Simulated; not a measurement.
# Simulated scanning tunnelling microscopy of Pb(322)

Constant-current images of Pb(322), simulated with r²SCAN, 18 × 4 k-points in the plane, at a sample bias of −0.4 V and +0.4 V. Heights count from the topmost atom.

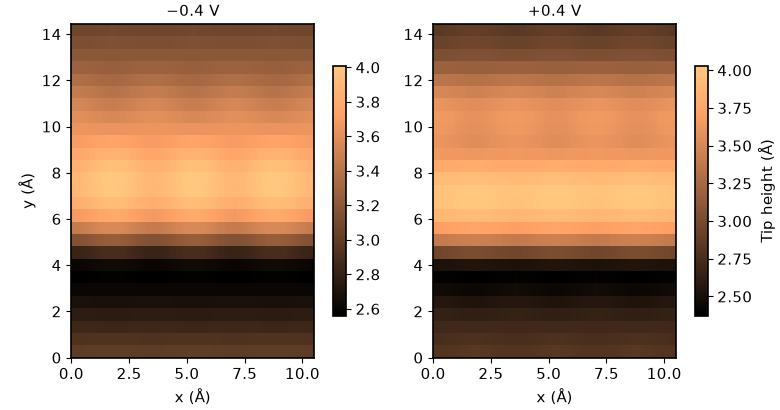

At −0.4 V, where electrons tunnel out of filled states of the sample, the tip stands highest along rows of Pb atoms, the edges of this face's steps, and its height varies by 1.45 Å. At +0.4 V, where electrons tunnel into empty states of the sample, the tip stands highest along rows of Pb atoms, the edges of this face's steps, and its height varies by 1.66 Å. Both polarities show the maximum at the same kind of site. The images rest on the density of states at the tip's centre (Tersoff–Hamann), without a real tip's shape or forces.

Cost of the run (SCF and DOS, r2SCAN, Pb, 15 atoms, k-mesh 18×4×1, cutoff 500 eV): 11 min of wall time on 4 threads of Intel Xeon Platinum 8488C (Sapphire Rapids), shared host.
